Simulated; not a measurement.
# CaPdS2: a trial structure relaxed, part 2 of 3

The task: take a trial cell of CaPdS2 to zero force and stress.

DFT PBE, scalar-relativistic, plane waves, PAW. The steps go on from the part before.

## (4) Rough relaxation on the coarse mesh

Input file input.yaml:

```yaml
crystal:
  lattice:
    - [3.52657439, 0.0, 0.0]
    - [-1.76328719, 3.05410301, 0.0]
    - [0.0, 0.0, 9.11373349]
  atoms:
    - { symbol: Ca, position: [0.0, 0.0, 0.5] }
    - { symbol: Pd, position: [0.0, 0.0, 0.0] }
    - { symbol: S, position: [0.0, 0.0, 0.24524911] }
    - { symbol: S, position: [0.0, 0.0, 0.75475089] }
basis:
  ecutwfc: 420
kpoints:
  mp_grid: { grid: [6, 6, 2] }
hamiltonian:
  xc: pbe
scf:
  occupations: { method: gaussian, width: 0.1 }
  lower_state_search: "off"
output:
  forces: true
  stress: true
  eigenvalues: true
relax:
  adjacent_minimum: "off"
  f_tol: 0.04
  max_steps: 70
  cell: { stress_tol: 0.4 }
```

Command:

```console
$ dft run input.yaml --threads 1 --pin off --max-ram 2048MiB --backend cpu --events-out ev --progress --plain --runs-dir out
```

Log:

```text
Warning: RAYON_NUM_THREADS=1 ignored (pool sized by the plan → 1); use --threads N
Engine: dft, aarch64-unknown-linux-gnu
Pseudopotentials: kind: paw
Pseudopotential: Ca, paw, valence charge 10, recommended cutoff 420 eV (normal), Ca.paw
Pseudopotential: Pd, paw, valence charge 18, recommended cutoff 420 eV (normal), Pd.paw
Pseudopotential: S, paw, valence charge 6, recommended cutoff 420 eV (normal), S.paw
Functional definition: PBE
  parameter kappa = 0.804
  parameter beta = 0.06672455060314922
  exchange = pbe_x(kappa = kappa, mu = beta*pi^2/3)
  correlation = pbe_c(beta = beta)
Crystal: 4 atoms, lattice volume = 98.160 Å³
Basis set: ecut = 420 eV, 1909 PW (Γ), exchange–correlation on 48×48×128 points (8 copies of the dense FFT grid, shifted against one another)
Bands: 24, of which v1, the nominal top of the filled ones, is band 20 counted from 1 (19 counted from 0)
Symmetry: 24 space group operations
Space group: P6/mmm (ITA 191), of the structure as read, at distance tolerance 4.6e-5 Å
k-points: 14 of 72
Non-local potential: Ca, projectors of the file, l = 0: 3, l = 1: 2, l = 2: 2
Non-local potential: Pd, projectors of the file, l = 0: 2, l = 1: 2, l = 2: 2, l = 3: 1
Non-local potential: S, projectors of the file, l = 0: 2, l = 1: 2, l = 2: 2
PAW form: soft (Blöchl's): semilocal exchange-correlation on the pseudo side does not see the compensation charge
PAW one-centre angular grid: Ca, 110 points (default); XC on 64 Gauss nodes
PAW one-centre angular grid: Pd, 590 points (default); XC on 64 Gauss nodes
PAW one-centre angular grid: S, 110 points (default); XC on 64 Gauss nodes
Initial density: superposition of atomic densities (neutral atoms: chi_scale 0, normalization atom), corrected by the library's trained network
Initial wavefunctions: pseudopotential atomic-orbital guess
Functional: x = pbe(κ = 0.804, μ = 0.2195149727645171), c = pbe(β = 0.06672455060314922)
SCF iter   1: F=—  HF=-10592.946450 eV  |F-HF|=—  |Δ(HF+E_count)|=         —  Δρ=7.88e-3  dr2=1.19e-1  ethr=1.77e-3  ⟨swp⟩=8.6  Hψ=1812  notcnv=0
preconditioner: auto → Kerker (q_TF=auto, 2.349 Å⁻¹)  [metal: Δε(μ)=0.066 eV  Ē_g=5.573 eV  σ=0.100 eV  W_gap=0.36  n_scr=24 (ndim 8)  ℏωp=18.4 eV  f_vac=0.000  D(μ)=3.18/eV (n_scr^D=24)]
SCF iter   2: F=—  HF=-10592.931061 eV  |F-HF|=—  |Δ(HF+E_count)|=   1.54e-2  Δρ=3.46e-3  dr2=3.75e-2  ethr=2.98e-4  ⟨swp⟩=1.1  Hψ=450  notcnv=0
SCF iter   3: F=—  HF=-10592.925743 eV  |F-HF|=—  |Δ(HF+E_count)|=   5.32e-3  Δρ=9.61e-4  dr2=7.49e-4  ethr=9.38e-5  ⟨swp⟩=2.0  Hψ=413  notcnv=0
SCF iter   4: F=—  HF=-10592.925672 eV  |F-HF|=—  |Δ(HF+E_count)|=   7.08e-5  Δρ=3.24e-4  dr2=4.39e-4  ethr=1.87e-6  ⟨swp⟩=2.0  Hψ=494  notcnv=0
SCF iter   5: F=—  HF=-10592.925635 eV  |F-HF|=—  |Δ(HF+E_count)|=   3.68e-5  Δρ=1.11e-4  dr2=4.90e-5  ethr=1.10e-6  ⟨swp⟩=1.4  Hψ=341  notcnv=0
SCF iter   6: F=—  HF=-10592.925658 eV  |F-HF|=—  |Δ(HF+E_count)|=   2.30e-5  Δρ=6.86e-5  dr2=1.30e-5  ethr=1.22e-7  ⟨swp⟩=2.6  Hψ=497  notcnv=0
SCF iter   7: F=—  HF=-10592.925659 eV  |F-HF|=—  |Δ(HF+E_count)|=   7.14e-7  Δρ=1.93e-5  dr2=1.42e-6  ethr=3.25e-8  ⟨swp⟩=1.3  Hψ=363  notcnv=0
SCF iter   8: F=—  HF=-10592.925659 eV  |F-HF|=—  |Δ(HF+E_count)|=   1.65e-7  Δρ=4.22e-6  dr2=1.14e-7  ethr=3.54e-9  ⟨swp⟩=2.0  Hψ=412  notcnv=0
SCF iter   9: F=-10592.925659 eV  HF=-10592.925659 eV  |F-HF|=6.40e-10  |Δ(HF+E_count)|=   2.61e-9  Δρ=1.12e-6  dr2=2.46e-9  ethr=2.50e-10  ⟨swp⟩=4.0  Hψ=1057  notcnv=0
SCF 1 converged in 9 iterations: F = -10592.925659 eV  dr2 = 2.46e-9
relax step   1: F+E_penalty+E_count = -10592.92565896 eV  Δ(F+E_penalty+E_count) = +0.000e0 eV  max|allowed force component| = 2.284e0 eV/Å  Δτ_max = 0.0000 Å  P = +5.233 GPa  Ω = 98.160 Å³  (9 SCF iters, dr2 threshold 1.00e-7 eV, accepted)
Crystal: 4 atoms, lattice volume = 106.393 Å³
Basis set: ecut = 420 eV, 2035 PW (Γ), exchange–correlation on 48×48×128 points (8 copies of the dense FFT grid, shifted against one another)
Initial density: handed on by an earlier stage of this run
Initial wavefunctions: those handed on with the density
SCF iter   1: F=—  HF=-10593.585265 eV  |F-HF|=—  |Δ(HF+E_count)|=         —  Δρ=2.28e-2  dr2=3.19e0  ethr=3.10e-3  ⟨swp⟩=7.4  Hψ=1434  notcnv=0
preconditioner: auto → Kerker (q_TF=auto, 2.318 Å⁻¹)  [metal: Δε(μ)=0.046 eV  Ē_g=5.862 eV  σ=0.100 eV  W_gap=0.24  n_scr=24 (ndim 8)  ℏωp=17.6 eV  f_vac=0.000  D(μ)=5.78/eV (n_scr^D=50)]
SCF iter   2: F=—  HF=-10593.393424 eV  |F-HF|=—  |Δ(HF+E_count)|=   1.92e-1  Δρ=8.77e-3  dr2=8.12e-1  ethr=3.10e-3  ⟨swp⟩=2.0  Hψ=478  notcnv=0
SCF iter   3: F=—  HF=-10593.322001 eV  |F-HF|=—  |Δ(HF+E_count)|=   7.14e-2  Δρ=3.13e-3  dr2=4.81e-2  ethr=2.03e-3  ⟨swp⟩=2.2  Hψ=393  notcnv=0
SCF iter   4: F=—  HF=-10593.317867 eV  |F-HF|=—  |Δ(HF+E_count)|=   4.13e-3  Δρ=1.16e-3  dr2=4.88e-3  ethr=1.20e-4  ⟨swp⟩=1.9  Hψ=420  notcnv=0
SCF iter   5: F=—  HF=-10593.317735 eV  |F-HF|=—  |Δ(HF+E_count)|=   1.32e-4  Δρ=4.04e-4  dr2=4.04e-4  ethr=1.22e-5  ⟨swp⟩=1.9  Hψ=444  notcnv=0
SCF iter   6: F=—  HF=-10593.317823 eV  |F-HF|=—  |Δ(HF+E_count)|=   8.80e-5  Δρ=1.18e-4  dr2=2.27e-5  ethr=1.01e-6  ⟨swp⟩=2.1  Hψ=505  notcnv=0
SCF iter   7: F=—  HF=-10593.317921 eV  |F-HF|=—  |Δ(HF+E_count)|=   9.76e-5  Δρ=4.48e-5  dr2=3.00e-6  ethr=5.68e-8  ⟨swp⟩=2.1  Hψ=493  notcnv=0
SCF iter   8: F=—  HF=-10593.317922 eV  |F-HF|=—  |Δ(HF+E_count)|=   8.15e-7  Δρ=2.02e-5  dr2=1.68e-6  ethr=1.00e-9  ⟨swp⟩=6.0  Hψ=1423  notcnv=0
SCF iter   9: F=-10593.317922 eV  HF=-10593.317922 eV  |F-HF|=7.75e-8  |Δ(HF+E_count)|=   3.80e-8  Δρ=4.69e-6  dr2=1.05e-7  ethr=1.00e-9  ⟨swp⟩=3.0  Hψ=1123  notcnv=0
SCF 2 converged in 9 iterations: F = -10593.317922 eV  dr2 = 1.05e-7
relax step   2: F+E_penalty+E_count = -10593.31792159 eV  Δ(F+E_penalty+E_count) = -3.923e-1 eV  max|allowed force component| = 5.354e-1 eV/Å  Δτ_max = 0.0885 Å  P = +0.656 GPa  Ω = 106.393 Å³  energy of the carried Pulay correction = -9.373e-4 eV  (9 SCF iters, dr2 threshold 4.00e-7 eV, accepted)
Crystal: 4 atoms, lattice volume = 110.231 Å³
Basis set: ecut = 420 eV, 2143 PW (Γ), exchange–correlation on 48×48×128 points (8 copies of the dense FFT grid, shifted against one another)
iter 1 solved again at ethr=1.32e-3 eV; its pass at ethr=3.10e-3 eV (dr2=5.26e-1 eV) is discarded
SCF iter   1: F=—  HF=-10593.387265 eV  |F-HF|=—  |Δ(HF+E_count)|=         —  Δρ=8.30e-3  dr2=5.27e-1  ethr=1.32e-3  ⟨swp⟩=1.0  Hψ=2061  notcnv=0
preconditioner: auto → Kerker (q_TF=auto, 2.304 Å⁻¹)  [metal: Δε(μ)=0.064 eV  Ē_g=5.616 eV  σ=0.100 eV  W_gap=0.35  n_scr=24 (ndim 8)  ℏωp=17.3 eV  f_vac=0.000  D(μ)=5.21/eV (n_scr^D=50)]
SCF iter   2: F=—  HF=-10593.357531 eV  |F-HF|=—  |Δ(HF+E_count)|=   2.97e-2  Δρ=3.00e-3  dr2=1.20e-1  ethr=1.32e-3  ⟨swp⟩=1.8  Hψ=347  notcnv=0
SCF iter   3: F=—  HF=-10593.347313 eV  |F-HF|=—  |Δ(HF+E_count)|=   1.02e-2  Δρ=1.05e-3  dr2=1.15e-2  ethr=3.01e-4  ⟨swp⟩=1.0  Hψ=352  notcnv=0
SCF iter   4: F=—  HF=-10593.346299 eV  |F-HF|=—  |Δ(HF+E_count)|=   1.01e-3  Δρ=4.58e-4  dr2=5.68e-4  ethr=2.87e-5  ⟨swp⟩=1.3  Hψ=356  notcnv=0
SCF iter   5: F=—  HF=-10593.346248 eV  |F-HF|=—  |Δ(HF+E_count)|=   5.08e-5  Δρ=1.84e-4  dr2=8.06e-5  ethr=1.42e-6  ⟨swp⟩=2.0  Hψ=457  notcnv=0
SCF iter   6: F=—  HF=-10593.346330 eV  |F-HF|=—  |Δ(HF+E_count)|=   8.19e-5  Δρ=4.53e-5  dr2=3.34e-6  ethr=2.02e-7  ⟨swp⟩=2.2  Hψ=471  notcnv=0
SCF iter   7: F=-10593.346332 eV  HF=-10593.346332 eV  |F-HF|=1.35e-8  |Δ(HF+E_count)|=   2.22e-6  Δρ=1.42e-5  dr2=3.45e-7  ethr=1.00e-9  ⟨swp⟩=6.4  Hψ=1433  notcnv=0
SCF 3 converged in 7 iterations: F = -10593.346332 eV  dr2 = 3.45e-7
relax step   3: F+E_penalty+E_count = -10593.34633238 eV  Δ(F+E_penalty+E_count) = -2.841e-2 eV  max|allowed force component| = 9.544e-2 eV/Å  Δτ_max = 0.0291 Å  P = +0.396 GPa  Ω = 110.231 Å³  energy of the carried Pulay correction = -1.349e-3 eV  (7 SCF iters, dr2 threshold 4.00e-7 eV, accepted)
Crystal: 4 atoms, lattice volume = 115.043 Å³
Basis set: ecut = 420 eV, 2251 PW (Γ), exchange–correlation on 48×48×128 points (8 copies of the dense FFT grid, shifted against one another)
iter 1 solved again at ethr=2.46e-3 eV; its pass at ethr=3.10e-3 eV (dr2=9.82e-1 eV) is discarded
SCF iter   1: F=—  HF=-10593.422555 eV  |F-HF|=—  |Δ(HF+E_count)|=         —  Δρ=1.21e-2  dr2=9.84e-1  ethr=2.46e-3  ⟨swp⟩=1.0  Hψ=2097  notcnv=0
preconditioner: auto → Kerker (q_TF=auto, 2.288 Å⁻¹)  [metal: Δε(μ)=0.047 eV  Ē_g=5.612 eV  σ=0.100 eV  W_gap=0.26  n_scr=24 (ndim 8)  ℏωp=17.0 eV  f_vac=0.000  D(μ)=5.83/eV (n_scr^D=50)]
SCF iter   2: F=—  HF=-10593.368876 eV  |F-HF|=—  |Δ(HF+E_count)|=   5.37e-2  Δρ=3.39e-3  dr2=1.73e-1  ethr=2.46e-3  ⟨swp⟩=1.8  Hψ=347  notcnv=0
SCF iter   3: F=—  HF=-10593.355021 eV  |F-HF|=—  |Δ(HF+E_count)|=   1.39e-2  Δρ=1.34e-3  dr2=2.12e-2  ethr=4.32e-4  ⟨swp⟩=1.0  Hψ=360  notcnv=0
SCF iter   4: F=—  HF=-10593.352708 eV  |F-HF|=—  |Δ(HF+E_count)|=   2.31e-3  Δρ=5.17e-4  dr2=9.65e-4  ethr=5.30e-5  ⟨swp⟩=1.6  Hψ=367  notcnv=0
SCF iter   5: F=—  HF=-10593.352583 eV  |F-HF|=—  |Δ(HF+E_count)|=   1.25e-4  Δρ=2.30e-4  dr2=1.37e-4  ethr=2.41e-6  ⟨swp⟩=2.1  Hψ=497  notcnv=0
SCF iter   6: F=—  HF=-10593.352763 eV  |F-HF|=—  |Δ(HF+E_count)|=   1.80e-4  Δρ=5.44e-5  dr2=5.06e-6  ethr=3.42e-7  ⟨swp⟩=2.3  Hψ=465  notcnv=0
SCF iter   7: F=-10593.352768 eV  HF=-10593.352768 eV  |F-HF|=1.79e-7  |Δ(HF+E_count)|=   5.07e-6  Δρ=1.61e-5  dr2=3.80e-7  ethr=1.00e-9  ⟨swp⟩=4.0  Hψ=1483  notcnv=0
SCF 4 converged in 7 iterations: F = -10593.352768 eV  dr2 = 3.80e-7
relax step   4: F+E_penalty+E_count = -10593.35276808 eV  Δ(F+E_penalty+E_count) = -6.436e-3 eV  max|allowed force component| = 1.591e-2 eV/Å  Δτ_max = 0.0120 Å  P = -0.094 GPa  Ω = 115.043 Å³  energy of the carried Pulay correction = -1.844e-3 eV  (7 SCF iters, dr2 threshold 4.00e-7 eV, accepted)
Crystal: 4 atoms, lattice volume = 115.687 Å³
iter 1 solved again at ethr=3.51e-5 eV; its pass at ethr=3.10e-3 eV (dr2=1.40e-2 eV) is discarded
SCF iter   1: F=—  HF=-10593.354059 eV  |F-HF|=—  |Δ(HF+E_count)|=         —  Δρ=1.46e-3  dr2=1.49e-2  ethr=3.51e-5  ⟨swp⟩=2.0  Hψ=1785  notcnv=0
preconditioner: auto → Kerker (q_TF=auto, 2.286 Å⁻¹)  [metal: Δε(μ)=0.026 eV  Ē_g=5.422 eV  σ=0.100 eV  W_gap=0.14  n_scr=24 (ndim 8)  ℏωp=16.9 eV  f_vac=0.000  D(μ)=5.36/eV (n_scr^D=50)]
SCF iter   2: F=—  HF=-10593.353278 eV  |F-HF|=—  |Δ(HF+E_count)|=   7.81e-4  Δρ=4.66e-4  dr2=3.25e-3  ethr=3.51e-5  ⟨swp⟩=1.0  Hψ=336  notcnv=0
SCF iter   3: F=—  HF=-10593.353002 eV  |F-HF|=—  |Δ(HF+E_count)|=   2.76e-4  Δρ=2.19e-4  dr2=5.44e-4  ethr=8.13e-6  ⟨swp⟩=1.0  Hψ=336  notcnv=0
SCF iter   4: F=—  HF=-10593.352950 eV  |F-HF|=—  |Δ(HF+E_count)|=   5.25e-5  Δρ=1.22e-4  dr2=2.62e-5  ethr=1.36e-6  ⟨swp⟩=1.3  Hψ=340  notcnv=0
SCF iter   5: F=—  HF=-10593.353090 eV  |F-HF|=—  |Δ(HF+E_count)|=   1.41e-4  Δρ=4.21e-5  dr2=4.08e-6  ethr=6.54e-8  ⟨swp⟩=2.2  Hψ=533  notcnv=0
SCF iter   6: F=-10593.353091 eV  HF=-10593.353091 eV  |F-HF|=1.48e-7  |Δ(HF+E_count)|=   3.18e-7  Δρ=1.65e-5  dr2=3.88e-7  ethr=1.00e-9  ⟨swp⟩=3.1  Hψ=1421  notcnv=0
SCF 5 converged in 6 iterations: F = -10593.353091 eV  dr2 = 3.88e-7
relax step   5: F+E_penalty+E_count = -10593.35309056 eV  Δ(F+E_penalty+E_count) = -3.225e-4 eV  max|allowed force component| = 3.827e-2 eV/Å  Δτ_max = 0.0007 Å  P = -0.003 GPa  Ω = 115.687 Å³  energy of the carried Pulay correction = -1.909e-3 eV  (6 SCF iters, dr2 threshold 4.00e-7 eV, accepted)
Basis set: ecut = 420 eV, 2251 PW (Γ), exchange–correlation on 54×54×128 points (8 copies of the dense FFT grid, shifted against one another)
Initial wavefunctions: pseudopotential atomic-orbital guess (no wavefunctions were taken with the density)
iter 1 solved again at ethr=3.42e-6 eV; its pass at ethr=3.10e-3 eV (dr2=1.37e-3 eV) is discarded
SCF iter   1: F=—  HF=-10593.355360 eV  |F-HF|=—  |Δ(HF+E_count)|=         —  Δρ=2.89e-4  dr2=1.02e-5  ethr=3.42e-6  ⟨swp⟩=2.2  Hψ=2516  notcnv=0
eigensolver tolerance schedule: the retry pair's looser diagonalisation over-reported the residual by 133.18 of it (diagonalisation noise at 0.17 of the residual, at the tolerance the schedule requests for it); recorded, not acted on — ethr = c·dr2/N_el stays at c = 1.0e-1
preconditioner: auto → Kerker (q_TF=auto, 2.286 Å⁻¹)  [metal: Δε(μ)=0.027 eV  Ē_g=5.390 eV  σ=0.100 eV  W_gap=0.15  n_scr=24 (ndim 8)  ℏωp=16.9 eV  f_vac=0.000  D(μ)=5.21/eV (n_scr^D=50)]
SCF iter   2: F=—  HF=-10593.355926 eV  |F-HF|=—  |Δ(HF+E_count)|=   5.66e-4  Δρ=1.39e-4  dr2=2.34e-6  ethr=2.55e-8  ⟨swp⟩=2.0  Hψ=587  notcnv=0
SCF iter   3: F=—  HF=-10593.356128 eV  |F-HF|=—  |Δ(HF+E_count)|=   2.02e-4  Δρ=4.25e-5  dr2=5.08e-7  ethr=5.86e-9  ⟨swp⟩=2.4  Hψ=508  notcnv=0
SCF iter   4: F=—  HF=-10593.356146 eV  |F-HF|=—  |Δ(HF+E_count)|=   1.79e-5  Δρ=1.27e-5  dr2=6.51e-8  ethr=1.27e-9  ⟨swp⟩=1.9  Hψ=380  notcnv=0
SCF iter   5: F=—  HF=-10593.356147 eV  |F-HF|=—  |Δ(HF+E_count)|=   1.64e-6  Δρ=1.89e-6  dr2=2.69e-9  ethr=1.63e-10  ⟨swp⟩=2.0  Hψ=385  notcnv=0
SCF iter   6: F=-10593.356147 eV  HF=-10593.356147 eV  |F-HF|=6.37e-11  |Δ(HF+E_count)|=   3.12e-8  Δρ=3.80e-7  dr2=7.16e-10  ethr=6.40e-12  ⟨swp⟩=4.1  Hψ=1128  notcnv=0
SCF 6 converged in 6 iterations: F = -10593.356147 eV  dr2 = 7.16e-10
relax step   6: F+E_penalty+E_count = -10593.35614750 eV  Δ(F+E_penalty+E_count) = -3.057e-3 eV  max|allowed force component| = 3.653e-2 eV/Å  Δτ_max = 0.0000 Å  P = +0.043 GPa  Ω = 115.687 Å³  stress off target by 7.93e-2 GPa  SCF on the basis re-selected at this cell (its energy is not comparable with the rows above)  (6 SCF iters)
basis re-selected at this cell: Δ(F+E_penalty+E_count) = -3.057e-3 eV, ΔP = +0.046 GPa vs the last step (what re-selecting the basis moved, of the pressure what is left beyond the Pulay correction that the steps carried, after the strain that the cell walked since its last selection, with what the two solves' SCF thresholds leave and, on support functions, any second-order correction that the steps lacked; it is no measure of the basis error at this ecutwfc). The dense FFT grid was sized anew with the basis: this SCF ran on 27×27×64 points, the steps before it on 24×24×64, so part of this shift can come from that change (see relax.cell in the input reference). This SCF's stress stands 7.93e-2 GPa from its target on what of the cell is left free (relax.cell.stress_tol is 4.00e-1 GPa) and its largest allowed force component is 3.65e-2 eV/Å (relax.f_tol is 4.00e-2 eV/Å): within both
SCF converged after 6 iterations
Free energy (F): -10593.356147 eV
Harris-Foulkes:  -10593.356147 eV  (|F-HF|=6.37e-11)
Internal energy: -10593.330107 eV  (E = F + TS)
E sigma→0 (E₀):  -10593.343127 eV
Entropy (-TS):   -0.026041 eV (-6.510 meV/atom)
Fermi energy:    4.766985 eV
--- Per-component energies (eV) ---
  E_band       = -578.665749
  E_kinetic    = 1000.788903
  E_local      = -4918.486213  (includes V_loc(G=0)·N_el)
  E_nonlocal   = 338.650250
  E_hartree    = 1978.096519
  E_xc         = -495.926108
  E_vxc        = -551.820590  (∫ρ·V_xc dr)
  E_paw        = -5809.287351  (= ΣΔE_a)
  E_vpaw       = -403.990533  (= ΣTr[D̂ρ^β])
  E_aug_tail   = 0.000199  (compensation charges beyond the density's cutoff)
  E_ewald      = -2687.166307
  E_smearing   = -0.026041  (= −TS)
  E_closure    = 0.000000  (closes the sum)
  Σ components = -10593.356147   (vs F -10593.356147, Δ=0.00e0)
--- Forces (eV/Å), atoms counted from 1 ---
  atom   1  Ca    -0.00000000    -0.00000000     0.00000000
  atom   2  Pd    -0.00000000    -0.00000000     0.00000000
  atom   3  S      0.00000000    -0.00000000     0.03652910
  atom   4  S      0.00000000     0.00000000    -0.03652910
  max |Σ_I F_I| component: 1.61e-29 eV/Å
--- Stress (GPa, compression-positive) ---
        0.079331      -0.000000      -0.000000
       -0.000000       0.079331      -0.000000
       -0.000000      -0.000000      -0.029653
  P = ⅓ Tr σ = 0.0430 GPa (0.430 kbar)
--- Band table (eV; the first three rows and the last of 14) ---
  k-point 0: bands = ["-79.2106", "-45.5169", "-44.6536", "-44.6536", "-36.3139", "-17.3793", "-17.3793", "-17.2362", "-7.5747", "-6.9258", "-0.4414", "2.0385", "2.0385", "2.5077", "2.5527", "3.2174", "3.2174", "3.7369", "4.6778", "4.6778", "5.4423", "5.4423", "7.8831", "7.8831"]
  k-point 1: bands = ["-79.2106", "-45.5170", "-44.6536", "-44.6536", "-36.3139", "-17.3793", "-17.3793", "-17.2363", "-7.4154", "-7.1253", "0.0757", "1.4547", "2.0478", "2.0478", "2.7191", "3.2174", "3.2174", "3.9886", "4.5194", "4.5194", "5.6677", "5.6677", "7.8828", "7.8828"]
  k-point 2: bands = ["-79.2105", "-45.5168", "-44.6551", "-44.6540", "-36.3099", "-17.4201", "-17.3889", "-17.2299", "-7.4711", "-6.8169", "-0.3516", "1.7985", "1.9929", "2.6258", "2.7757", "3.1690", "3.3224", "3.5954", "4.5321", "4.7253", "4.8378", "5.3244", "7.4626", "8.2425"]
  k-point 13: bands = ["-79.2103", "-45.5163", "-44.6577", "-44.6577", "-36.2960", "-17.4918", "-17.4918", "-17.2076", "-6.9250", "-6.5766", "0.4026", "1.3476", "1.3476", "2.3582", "2.5243", "2.5243", "3.4398", "3.4398", "4.1581", "4.1581", "5.1959", "6.8500", "6.8500", "7.9167"]
--- Relaxed structure (5 steps of the walk, 5 accepted, 1 SCFs on fresh bases) ---
  F+E_penalty+E_count = -10593.35614750 eV   max|allowed force component| = 3.653e-2 eV/Å   (the final SCF, on the basis selected at the relaxed cell)
  cell:  # Å, volume = 115.6872 Å³
    - [3.7600883072663183, -3.0778990765733786e-9, 0.0]
    - [-1.8800441509676205, 3.256331996104409, 0.0]
    - [0.0, 0.0, 9.448403673649594]
  atoms:
    - { symbol: Ca, position: [8.328824992076906e-36, 1.6133810964827928e-36, 0.5] }
    - { symbol: Pd, position: [8.328825000193625e-36, 1.6133810988916236e-36, 0.0] }
    - { symbol: S, position: [-7.015066412377368e-36, 1.0141360735538979e-36, 0.23095866228749676] }
    - { symbol: S, position: [-9.642583579893163e-36, -4.240898268928314e-36, 0.7690413377125033] }
```

Run time: 14 s. Hardware: 1 thread of Arm Neoverse V2, shared host; peak memory 0.37 GiB.

Relaxation path:

| step | E - E(step 1) (eV/cell) | largest force component (eV/Å) | pressure (GPa) | volume (Å³) |
| --- | --- | --- | --- | --- |
| 1 | 0.0000 | 2.2838 | 5.23 | 98.16 |
| 2 | -0.3923 | 0.5354 | 0.66 | 106.39 |
| 3 | -0.4207 | 0.0954 | 0.40 | 110.23 |
| 4 | -0.4271 | 0.0159 | -0.09 | 115.04 |
| 5 | -0.4274 | 0.0383 | 0.00 | 115.69 |
| 6 | -0.4305 | 0.0365 | 0.04 | 115.69 |

Step 1 is the start. Step 6 repeats the geometry before it on a plane-wave basis chosen anew for that cell, so its energy need not be comparable with the rows above.

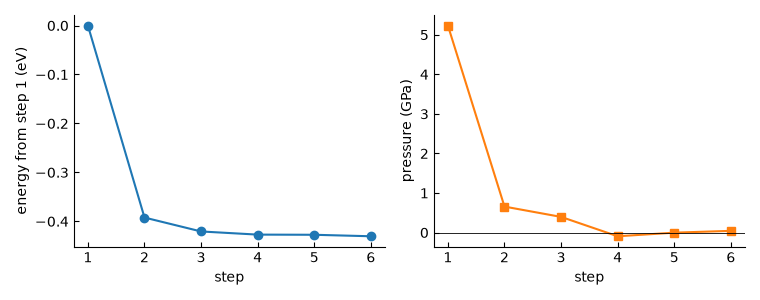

Energy and pressure along the relaxation.

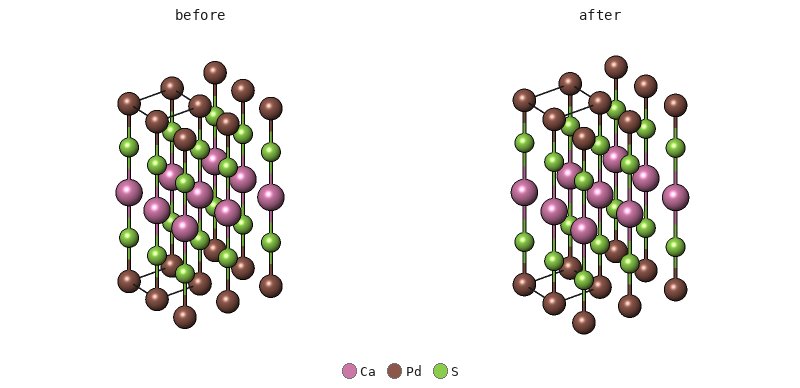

Before and after, at one scale.

|  | before | after | change |
| --- | --- | --- | --- |
| a (Å) | 3.527 | 3.760 | +6.6 % |
| b (Å) | 3.527 | 3.760 | +6.6 % |
| c (Å) | 9.114 | 9.448 | +3.7 % |
| volume (Å³/atom) | 24.54 | 28.92 | +17.9 % |
| shortest distance (Å) | 2.235 | 2.182 | -2.4 % |
| space group (0.01 Å) | P6/mmm | P6/mmm | same |

The run keeps the 24 symmetry operations of the start, so it could not have lowered the symmetry.

(Part 2 of 3 ends here.)
